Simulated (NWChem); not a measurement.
**Single-point calculation, with input and output: CH₂BrF (charge +1)**

System: CH₂BrF, charge +1, multiplicity 2.
Method: HF/STO-3G, UHF (NWChem 7.3.0).

The geometry is that of the parent species in another charge or spin state. The geometry comes from this level: PBE0-D4/def2-TZVP.

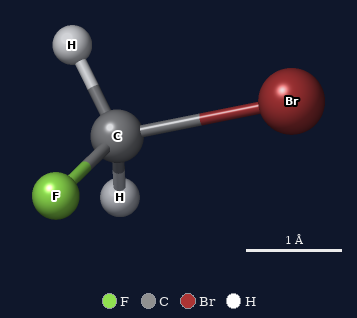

*The input geometry (ball-and-stick view, seen at an oblique angle).*

Bond lengths as drawn: Br–C 1.93 Å, C–F 1.35 Å and C–H 1.09 Å.

**Results in brief**

| quantity | value |
| --- | --- |
| outcome | converged |
| total energy | −2680.967558 hartree |
| basis functions | 30 |
| ⟨S²⟩ | 0.754 |
| hardware | 1 thread of Intel Xeon @ 2.90GHz (Ice Lake), 16 GiB of memory available, shared host |
| wall time | 4.2 s |
| peak memory | 0.098 GiB |

**Input file**
```python
from ase.io import read
from ase.calculators.nwchem import NWChem

system = read('input.xyz')

calc = NWChem(
    label='input',
    theory='scf',
    memory='2200 mb',
    basis='STO-3G',
    basispar='spherical bse',
    charge=1,
    scf={'nopen': '1', 'uhf': None, 'thresh': '1e-08', 'maxiter': '80', 'print': 'low'},
    task='energy',
)
system.calc = calc

print("Total energy (eV):", round(system.get_potential_energy(), 6))
```

**File input.xyz**
```
5
CH2BrF
F      0.686900     1.170700     0.163000
C      0.150000    -0.066700     0.076600
Br    -1.544900    -0.012500    -0.855200
H      0.807700    -0.713600    -0.500400
H     -0.049700    -0.451500     1.074600
```

**File input.nwi**
```
title "input"

permanent_dir input

scratch_dir input

start input

geometry units angstrom nocenter noautosym noautoz
  F  6.8689999999999996e-01 1.1707000000000001e+00 1.6300000000000001e-01
  C  1.4999999999999999e-01 -6.6699999999999995e-02 7.6600000000000001e-02
  Br -1.5448999999999999e+00 -1.2500000000000001e-02 -8.5519999999999996e-01
  H  8.0769999999999997e-01 -7.1360000000000001e-01 -5.0039999999999996e-01
  H  -4.9700000000000001e-02 -4.5150000000000001e-01 1.0746000000000000e+00
end

charge 1

memory 2200 mb

basis spherical bse noprint
   * library STO-3G
end

scf
  nopen 1
  uhf
  thresh 1e-08
  maxiter 80
  print low
end

task scf energy
```

Launch command:
```bash
export ASE_NWCHEM_COMMAND="nwchem PREFIX.nwi > PREFIX.nwo"
python run.py
```

**The program's output**
```
Total energy (eV): -72952.843144
```
